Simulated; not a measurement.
# Phonon sideband, S = 58.3

A model of a colour centre with displaced harmonic modes; the modes are chosen for illustration and stand for no material. The left panel shows two vibrations and how strongly an electronic transition excites each, the right one the spectrum that follows at 4 K. The transition without any vibration lies at 4.802 eV (dashed).

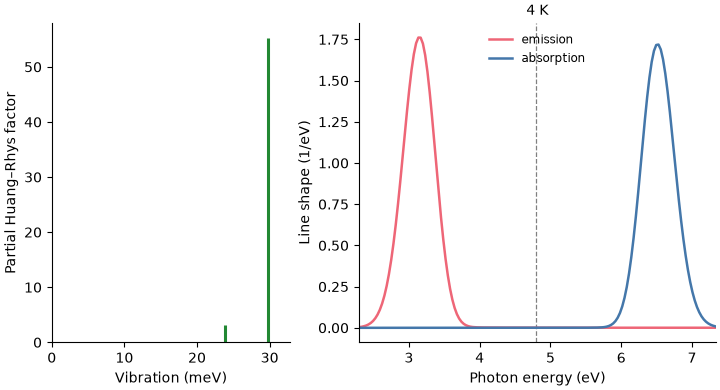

The Huang–Rhys factors add up to 58.27, the mean number of quanta that the transition leaves behind at low temperature. The mode at 29.8 meV carries the largest part of the relaxation energy, which is 1.72 eV in all. At absolute zero the zero-phonon line has a share exp(−58.27) = 4.9 × 10⁻²⁶ of the line shape, before the factor of the photon energy that emission and absorption add, so the spectrum is all sideband. Emission peaks at 3.134 eV and absorption at 6.526 eV, on either side of the zero-phonon line.

Unless a measurement is named, the values are calculated.

Measured cost: 0.29 s on 1 thread of Arm Neoverse N1, shared host (sum-sidebands (post-processing)).
